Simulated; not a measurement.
**F3GeH: molecular dynamics**

The plan is to follow the molecule's vibrations and see whether its bonds hold. The start is relaxed first. Runs: 157 steps of 0.5 fs under a Nosé-Hoover thermostat at 500 K; 166 steps of 0.5 fs under a Langevin thermostat, set from 300 K to 75 K by a schedule; 166 steps of 0.25 fs under a Langevin thermostat at 1500 K. SMILES of the start: [F][GeH]([F])[F].

Method: RHF/def2-SVPD.

**1. The starting structure**

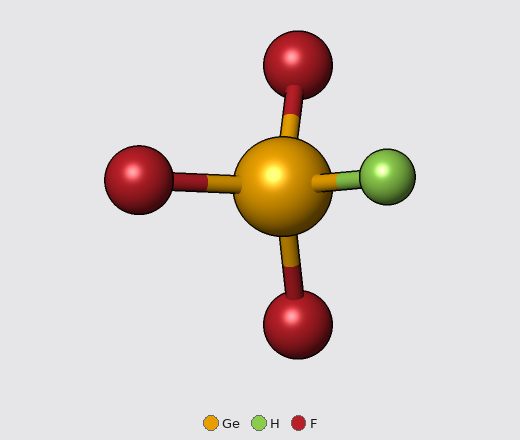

Start, viewed from a free direction; germanium amber, hydrogen green, fluorine red.

Coordinates:

```xyz
5

Ge    0.0000    0.0000    0.0000
H     0.0000    0.0000    1.5500
F     1.5842    0.0000   -0.5594
F    -0.7913    1.3709   -0.5594
F    -0.7913   -1.3709   -0.5594
```

**2. Preparing the start**

Contents of input.yaml:

```yaml
crystal:
  periodic: [false, false, false]
  atoms:
    - { symbol: Ge, position_ang: [0.0, 0.0, 0.0] }
    - { symbol: H, position_ang: [0.0, 0.0, 1.55] }
    - { symbol: F, position_ang: [1.5842, 0.0, -0.5594] }
    - { symbol: F, position_ang: [-0.7913, 1.3709, -0.5594] }
    - { symbol: F, position_ang: [-0.7913, -1.3709, -0.5594] }
basis:
  gaussian: { orbitals: def2-SVPD }
hamiltonian:
  xc: hf
relax:
  f_tol: 0.02
  max_steps: 40
```

Launch:

```sh
$ dft run input.yaml --threads 2 --pin off --max-ram 3072MiB --backend cpu --events-out ev --progress --plain --runs-dir out
```

What it wrote, shortened:

```text
Warning: RAYON_NUM_THREADS=2 ignored (pool sized by the plan → 2); use --threads N
[...]
Functional definition: HF
[...]
1152 factors; integrals over basis functions are off by at most 3.2e-4 eV
[...]
mean field -64596.83332947 eV, -2373.8898395519 hartree, gradient 1.2e-5 eV, S^2 0.000000; 0 other end points of the search recorded, 0 dependent functions left out
[...]
reference -64596.83332947 eV, -2373.8898395519 hartree; 30, 30 occupied and 85, 85 virtual orbitals, 1152 factors
relax step   1: F+E_penalty+E_count = -64596.83332947 eV  Δ(F+E_penalty+E_count) = +0.000e0 eV  max|allowed force component| = 2.515e0 eV/Å  Δτ_max = 0.0000 Å  (32 SCF iters, accepted)
[...]
relax step   2: F+E_penalty+E_count = -64596.91972823 eV  Δ(F+E_penalty+E_count) = -8.640e-2 eV  max|allowed force component| = 4.057e-1 eV/Å  Δτ_max = 0.0581 Å  (32 SCF iters, accepted)
[...]
relax step   3: F+E_penalty+E_count = -64596.92245659 eV  Δ(F+E_penalty+E_count) = -2.728e-3 eV  max|allowed force component| = 1.922e-2 eV/Å  Δτ_max = 0.0076 Å  (34 SCF iters, accepted)
1152 factors; integrals over basis functions are off by at most 3.0e-4 eV
[...]
mean field -64596.92245659 eV, -2373.8931149130 hartree, gradient 4.0e-5 eV, S^2 0.000000; 1 other end points of the search recorded, 0 dependent functions left out
[...]
reference -64596.92245659 eV, -2373.8931149130 hartree; 30, 30 occupied and 85, 85 virtual orbitals, 1152 factors
Total energy: -64596.92245659 eV, -2373.8931149130 hartree
Atom 0 at     0.000227    -0.000000     0.065771 Å, force     0.003399     0.000000     0.019220 eV/Å
Atom 1 at     0.000149     0.000000     1.571020 Å, force    -0.000323    -0.000000    -0.015463 eV/Å
Atom 2 at     1.567143     0.000000    -0.588117 Å, force     0.006086     0.000000    -0.000603 eV/Å
Atom 3 at    -0.782959     1.356880    -0.588437 Å, force    -0.004581     0.007250    -0.001577 eV/Å
Atom 4 at    -0.782959    -1.356880    -0.588437 Å, force    -0.004581    -0.007250    -0.001577 eV/Å
Dipole moment:    -0.000291     0.000000     0.586825 e Å
```

It took 13 s on 2 threads of Intel Xeon Platinum 8259CL at 2.50GHz (Skylake/Cascade Lake), shared host; peak memory 0.27 GiB.

Step by step:

```tsv
step	energy from step 1 (eV)	largest force component (eV/Å)
1	0.0000	2.5150
2	-0.0864	0.4057
3	-0.0891	0.0192
```

Step 1 is the start.

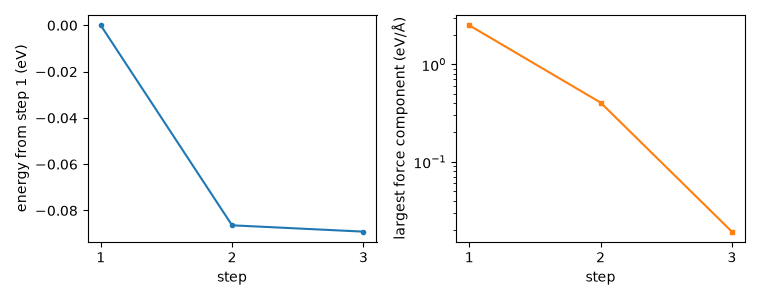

How energy and force went from step to step.

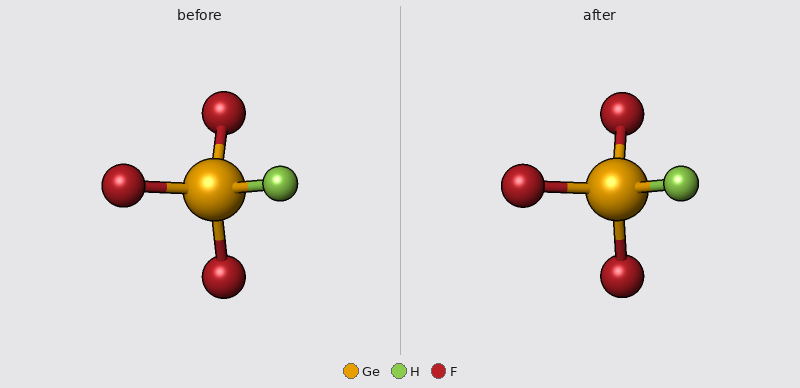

The structure before (left) and after (right), drawn at the same scale.

After: Bond lengths: Ge1–H2 1.505 Å, Ge1–F3 1.698 Å, Ge1–F4 1.698 Å, Ge1–F5 1.698 Å. Angles: H2–Ge1–F3 112.7°, H2–Ge1–F4 112.7°, H2–Ge1–F5 112.7°, F3–Ge1–F4 106.1°, F3–Ge1–F5 106.1°, F4–Ge1–F5 106.1°.

**3. Run 1**

157 steps of 0.5 fs under a Nosé-Hoover thermostat at 500 K, from the relaxed start.

Contents of input.yaml:

```yaml
crystal:
  periodic: [false, false, false]
  atoms:
    - { symbol: Ge, position_ang: [0.000227, 0.0, 0.065771] }
    - { symbol: H, position_ang: [0.000149, 0.0, 1.57102] }
    - { symbol: F, position_ang: [1.567143, 0.0, -0.588117] }
    - { symbol: F, position_ang: [-0.782959, 1.35688, -0.588437] }
    - { symbol: F, position_ang: [-0.782959, -1.35688, -0.588437] }
basis:
  gaussian: { orbitals: def2-SVPD }
hamiltonian:
  xc: hf
md:
  timestep: 0.5
  n_steps: 157
  ensemble: nvt_nose_hoover
  temperature: 500.0
  initial_velocities: maxwell_boltzmann
  seed: 946274
```

Launch:

```sh
$ dft run input.yaml --threads 2 --pin off --max-ram 3072MiB --backend cpu --events-out ev --progress --plain --runs-dir out
```

What it wrote, shortened:

```text
Warning: RAYON_NUM_THREADS=2 ignored (pool sized by the plan → 2); use --threads N
[...]
[... 1 set-up line as earlier in the session ...]
[...]
1152 factors; integrals over basis functions are off by at most 3.0e-4 eV
[...]
mean field -64596.92245656 eV, -2373.8931149118 hartree, gradient 1.3e-5 eV, S^2 0.000000; 0 other end points of the search recorded, 0 dependent functions left out
[...]
reference -64596.92245656 eV, -2373.8931149118 hartree; 30, 30 occupied and 85, 85 virtual orbitals, 1152 factors
md step     0: t =     0.00 fs  T =   500.0 K  F+E_penalty+E_count = -64596.92245656 eV  E_kin = 0.193890 eV  conserved = -64596.72856656 eV  (33 SCF iters)
[...]
md step    19: t =     9.50 fs  T =    42.0 K  F+E_penalty+E_count = -64596.74394913 eV  E_kin = 0.016268 eV  conserved = -64596.72786601 eV  (55 SCF iters)
[...]
md step    38: t =    19.00 fs  T =   420.1 K  F+E_penalty+E_count = -64596.88972433 eV  E_kin = 0.162903 eV  conserved = -64596.72836880 eV  (33 SCF iters)
[...]
md step    57: t =    28.50 fs  T =   153.6 K  F+E_penalty+E_count = -64596.78406790 eV  E_kin = 0.059559 eV  conserved = -64596.72838246 eV  (35 SCF iters)
[...]
md step    76: t =    38.00 fs  T =   230.6 K  F+E_penalty+E_count = -64596.81174811 eV  E_kin = 0.089410 eV  conserved = -64596.72792495 eV  (35 SCF iters)
md step    77: t =    38.50 fs  T =   259.0 K  F+E_penalty+E_count = -64596.82261747 eV  E_kin = 0.100454 eV  conserved = -64596.72795279 eV  (34 SCF iters)
md step    78: t =    39.00 fs  T =   295.7 K  F+E_penalty+E_count = -64596.83666011 eV  E_kin = 0.114666 eV  conserved = -64596.72801609 eV  (34 SCF iters)
```

**4. More of the same log: dynamics from the start**

The log, continued, shortened:

```text
md step    79: t =    39.50 fs  T =   338.0 K  F+E_penalty+E_count = -64596.85287513 eV  E_kin = 0.131057 eV  conserved = -64596.72810954 eV  (33 SCF iters)
[...]
md step    98: t =    49.00 fs  T =   255.1 K  F+E_penalty+E_count = -64596.81440078 eV  E_kin = 0.098905 eV  conserved = -64596.72832679 eV  (33 SCF iters)
[...]
md step   117: t =    58.50 fs  T =   297.1 K  F+E_penalty+E_count = -64596.82631215 eV  E_kin = 0.115203 eV  conserved = -64596.72787634 eV  (34 SCF iters)
[...]
md step   136: t =    68.00 fs  T =   301.4 K  F+E_penalty+E_count = -64596.81827449 eV  E_kin = 0.116872 eV  conserved = -64596.72817167 eV  (35 SCF iters)
[...]
md step   155: t =    77.50 fs  T =   188.7 K  F+E_penalty+E_count = -64596.76962719 eV  E_kin = 0.073184 eV  conserved = -64596.72811259 eV  (34 SCF iters)
[...]
md step   156: t =    78.00 fs  T =   180.7 K  F+E_penalty+E_count = -64596.76609861 eV  E_kin = 0.070088 eV  conserved = -64596.72799702 eV  (36 SCF iters)
[...]
md step   157: t =    78.50 fs  T =   176.7 K  F+E_penalty+E_count = -64596.76410675 eV  E_kin = 0.068502 eV  conserved = -64596.72790117 eV  (55 SCF iters)
Total energy: -64596.76410675 eV, -2373.8872956639 hartree
Atom 0 at     0.014447     0.011985     0.089303 Å, force    -1.998141    -1.678502     0.017502 eV/Å
Atom 1 at    -0.045973    -0.092866     1.652495 Å, force     0.127476     0.247395    -1.202056 eV/Å
Atom 2 at     1.536386     0.000504    -0.605318 Å, force     0.806335     0.048075    -0.102136 eV/Å
Atom 3 at    -0.782476     1.341031    -0.620014 Å, force     0.157822    -0.106947     0.373986 eV/Å
Atom 4 at    -0.804600    -1.382426    -0.633943 Å, force     0.906508     1.489979     0.912705 eV/Å
Dipole moment:     0.090393     0.087729     0.687932 e Å
```

Run time: 7 min. Hardware: 2 threads of Intel Xeon Platinum 8259CL at 2.50GHz (Skylake/Cascade Lake), shared host; peak memory 0.28 GiB.

**5. What the atoms did**

One step in 7; energies are changes from step 0:

```tsv
time (fs)	T (K)	potential energy change (meV/atom)	conserved energy change (meV/atom)
0.0	500	0.0	0.00
3.5	296	15.9	0.13
7.0	213	22.3	0.04
10.5	35	36.2	0.15
14.0	273	17.7	0.02
17.5	324	14.0	0.12
21.0	448	4.5	0.02
24.5	219	22.6	0.12
28.0	180	25.6	0.03
31.5	11	38.9	0.15
35.0	196	24.5	0.04
38.5	259	20.0	0.12
42.0	487	2.7	0.00
45.5	335	15.1	0.12
49.0	255	21.6	0.05
52.5	54	37.5	0.15
56.0	274	20.6	0.03
59.5	353	15.1	0.12
63.0	509	3.7	0.03
66.5	302	20.6	0.13
70.0	253	24.9	0.03
73.5	57	40.5	0.16
77.0	196	29.9	0.07
78.5	177	31.7	0.13
```

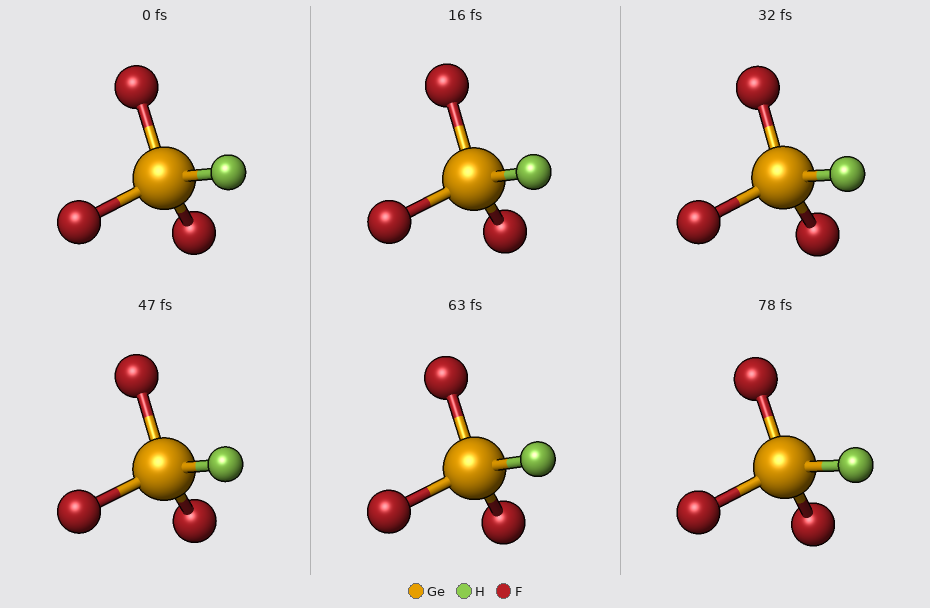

The system at six times, viewed from a free direction. Sticks join atoms within a bonding distance in each frame.

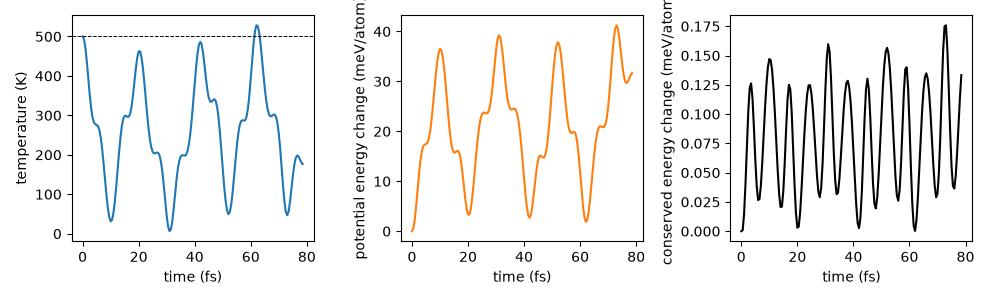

Traces against time; each panel has its own scale. The dashed line is the set temperature.

**6. Snapshots as a file**

Extended XYZ, with forces in eV/Å:

```xyz
5
time_fs=10.0 T=32 dE=0.1826
Ge   -0.016   -0.012    0.051    2.578    2.567    2.313
H     0.005    0.064    1.622   -0.015   -0.170   -1.218
F     1.597   -0.001   -0.588   -1.036   -0.041    0.331
F    -0.780    1.367   -0.570   -0.121    0.080   -0.223
F    -0.754   -1.325   -0.554   -1.406   -2.436   -1.202
5
time_fs=19.5 T=447 dE=0.0223
Ge   -0.006    0.002    0.050    0.426   -0.109   -0.302
H     0.006    0.023    1.528   -0.024   -0.041    0.604
F     1.585   -0.004   -0.575   -0.388    0.008   -0.011
F    -0.782    1.380   -0.563   -0.043   -0.055   -0.206
F    -0.778   -1.383   -0.566    0.029    0.197   -0.085
5
time_fs=29.5 T=81 dE=0.1671
Ge    0.009    0.016    0.053   -2.111   -1.802   -1.100
H    -0.012   -0.046    1.510   -0.037    0.054    1.059
F     1.557   -0.007   -0.563    0.982    0.056   -0.569
F    -0.786    1.390   -0.564    0.149   -0.300   -0.036
F    -0.804   -1.440   -0.585    1.017    1.991    0.645
5
time_fs=39.0 T=296 dE=0.0858
Ge    0.002    0.009    0.053   -1.100   -1.099    1.092
H    -0.046   -0.051    1.619    0.098    0.149   -1.169
F     1.566   -0.007   -0.574    0.308    0.060   -0.200
F    -0.783    1.386   -0.568    0.135   -0.274   -0.017
F    -0.787   -1.410   -0.577    0.559    1.164    0.293
5
time_fs=49.0 T=255 dE=0.1081
Ge   -0.016   -0.009    0.056    2.176    2.105    1.312
H    -0.021    0.043    1.583    0.048   -0.088   -0.458
F     1.589   -0.004   -0.595   -0.919   -0.011    0.360
F    -0.775    1.371   -0.574   -0.103    0.033   -0.178
F    -0.748   -1.334   -0.559   -1.203   -2.038   -1.036
5
time_fs=59.0 T=319 dE=0.0882
Ge   -0.011   -0.005    0.069    1.406    0.956   -1.242
H     0.034    0.067    1.506   -0.036   -0.076    1.585
F     1.572   -0.002   -0.601   -0.499   -0.033    0.224
F    -0.771    1.356   -0.588   -0.216    0.206   -0.151
F    -0.758   -1.338   -0.584   -0.655   -1.053   -0.416
5
time_fs=68.5 T=302 dE=0.1042
Ge    0.010    0.011    0.083   -1.661   -1.519   -0.202
H     0.035   -0.010    1.617   -0.102    0.017   -0.622
F     1.536   -0.001   -0.597    0.939    0.010   -0.302
F    -0.776    1.349   -0.608   -0.009   -0.014    0.190
F    -0.798   -1.391   -0.628    0.834    1.506    0.936
5
time_fs=78.5 T=177 dE=0.1583
Ge    0.014    0.012    0.089   -1.998   -1.679    0.018
H    -0.046   -0.093    1.653    0.128    0.247   -1.202
F     1.536    0.001   -0.605    0.806    0.048   -0.102
F    -0.782    1.341   -0.620    0.158   -0.107    0.374
F    -0.805   -1.382   -0.634    0.906    1.490    0.913
```

On run 1: Against a set 500 K the second half averages 280 K with a spread of 134 K; 21 meV/atom has gone into potential energy, and a thermostat that acts over some 100 fs has not made it up in 78 fs. The conserved energy strays from its start by at most 0.18 meV/atom, 0.9 % of the mean kinetic energy, which is good for a step of 0.5 fs. No bond forms or breaks.

**7. Run 2**

166 steps of 0.5 fs under a Langevin thermostat, set from 300 K to 75 K by a schedule, starting from the last frame of an earlier run, with new velocities.

Contents of input.yaml:

```yaml
crystal:
  periodic: [false, false, false]
  atoms:
    - { symbol: Ge, position_ang: [0.014447, 0.011985, 0.089303] }
    - { symbol: H, position_ang: [-0.045973, -0.092866, 1.652495] }
    - { symbol: F, position_ang: [1.536386, 0.000504, -0.605318] }
    - { symbol: F, position_ang: [-0.782476, 1.341031, -0.620014] }
    - { symbol: F, position_ang: [-0.8046, -1.382426, -0.633943] }
basis:
  gaussian: { orbitals: def2-SVPD }
hamiltonian:
  xc: hf
md:
  timestep: 0.5
  n_steps: 166
  ensemble: nvt_langevin
  temperature: 300.0
  initial_velocities: maxwell_boltzmann
  seed: 119707
  friction: 0.005
  temperature_schedule:
    - { n_steps: 41, end_temperature: 300.0 }
    - { n_steps: 125, end_temperature: 75.0 }
```

Launch:

```sh
$ dft run input.yaml --threads 2 --pin off --max-ram 3072MiB --backend cpu --events-out ev --progress --plain --runs-dir out
```

What it wrote, shortened:

```text
Warning: RAYON_NUM_THREADS=2 ignored (pool sized by the plan → 2); use --threads N
[...]
[... 1 set-up line as earlier in the session ...]
[...]
1148 factors; integrals over basis functions are off by at most 3.3e-4 eV
[...]
mean field -64596.76405395 eV, -2373.8872937235 hartree, gradient 1.6e-5 eV, S^2 0.000000; 0 other end points of the search recorded, 0 dependent functions left out
[...]
reference -64596.76405395 eV, -2373.8872937235 hartree; 30, 30 occupied and 85, 85 virtual orbitals, 1148 factors
md step     0: t =     0.00 fs  T =   240.0 K (target 300.0 K)  F+E_penalty+E_count = -64596.76405395 eV  E_kin = 0.155112 eV  (33 SCF iters)
[...]
md step    21: t =    10.50 fs  T =   234.2 K (target 300.0 K)  F+E_penalty+E_count = -64596.78925943 eV  E_kin = 0.151352 eV  (34 SCF iters)
[...]
md step    42: t =    21.00 fs  T =   177.4 K (target 299.1 K)  F+E_penalty+E_count = -64596.72793049 eV  E_kin = 0.114667 eV  (34 SCF iters)
[...]
md step    63: t =    31.50 fs  T =   380.3 K (target 261.3 K)  F+E_penalty+E_count = -64596.85040109 eV  E_kin = 0.245773 eV  (33 SCF iters)
[...]
md step    82: t =    41.00 fs  T =   289.8 K (target 227.1 K)  F+E_penalty+E_count = -64596.78546195 eV  E_kin = 0.187321 eV  (55 SCF iters)
md step    83: t =    41.50 fs  T =   278.4 K (target 225.3 K)  F+E_penalty+E_count = -64596.78426967 eV  E_kin = 0.179922 eV  (35 SCF iters)
```

**8. The output, continued: dynamics from the last frame of an earlier run**

Output, continued, shortened:

```text
md step    84: t =    42.00 fs  T =   265.4 K (target 223.5 K)  F+E_penalty+E_count = -64596.78385430 eV  E_kin = 0.171559 eV  (35 SCF iters)
[...]
md step   104: t =    52.00 fs  T =   304.7 K (target 187.5 K)  F+E_penalty+E_count = -64596.83734805 eV  E_kin = 0.196900 eV  (34 SCF iters)
[...]
md step   124: t =    62.00 fs  T =   168.2 K (target 151.5 K)  F+E_penalty+E_count = -64596.78008835 eV  E_kin = 0.108707 eV  (34 SCF iters)
[...]
md step   144: t =    72.00 fs  T =   188.9 K (target 115.5 K)  F+E_penalty+E_count = -64596.80025090 eV  E_kin = 0.122095 eV  (33 SCF iters)
[...]
md step   164: t =    82.00 fs  T =   175.5 K (target 79.5 K)  F+E_penalty+E_count = -64596.80476174 eV  E_kin = 0.113406 eV  (33 SCF iters)
[...]
md step   165: t =    82.50 fs  T =   176.5 K (target 77.7 K)  F+E_penalty+E_count = -64596.80572359 eV  E_kin = 0.114073 eV  (34 SCF iters)
[...]
md step   166: t =    83.00 fs  T =   182.6 K (target 75.9 K)  F+E_penalty+E_count = -64596.80724983 eV  E_kin = 0.118010 eV  (53 SCF iters)
Total energy: -64596.80724983 eV, -2373.8888811426 hartree
Atom 0 at     0.081948    -0.081065     0.010165 Å, force    -1.603309    -1.258309     1.124163 eV/Å
Atom 1 at     0.204125    -0.193133     1.517501 Å, force     0.196205     0.248423    -0.205003 eV/Å
Atom 2 at     1.524695    -0.155674    -0.824113 Å, force     0.750353     0.158799    -0.604896 eV/Å
Atom 3 at    -0.768150     1.330649    -0.423138 Å, force     0.180303    -0.321922    -0.238109 eV/Å
Atom 4 at    -0.802346    -1.509816    -0.450780 Å, force     0.476447     1.173009    -0.076156 eV/Å
Dipole moment:     0.130888     0.088445     0.453210 e Å
```

Run time: 7 min. Hardware: 2 threads of Intel Xeon Platinum 8259CL at 2.50GHz (Skylake/Cascade Lake), shared host; peak memory 0.27 GiB.

**9. What the atoms did**

One step in 9; energies are changes from step 0:

```tsv
time (fs)	T (K)	potential energy change (meV/atom)
0.0	240	0.0
4.5	279	-5.6
9.0	249	-6.0
13.5	191	0.3
18.0	189	2.9
22.5	156	3.9
27.0	281	-4.6
31.5	380	-17.3
36.0	303	-13.0
40.5	274	-4.7
45.0	292	-5.7
49.5	299	-11.9
54.0	275	-15.0
58.5	256	-11.5
63.0	150	-1.5
67.5	143	-0.3
72.0	189	-7.2
76.5	200	-9.4
81.0	189	-8.0
83.0	183	-8.6
```

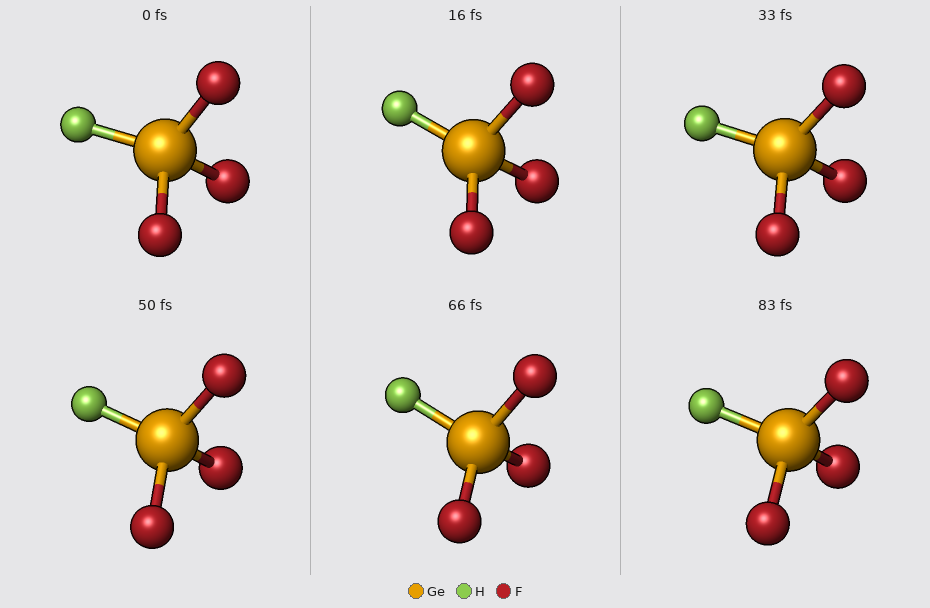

Six frames of the run, seen from a chosen angle. Sticks join atoms within a bonding distance in each frame.

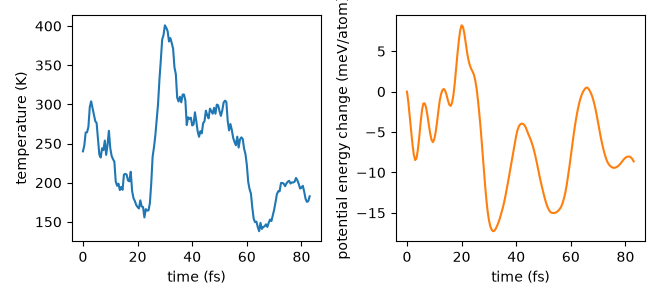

Traces against time; each panel has its own scale.

(Part 1 of 2 ends here.)
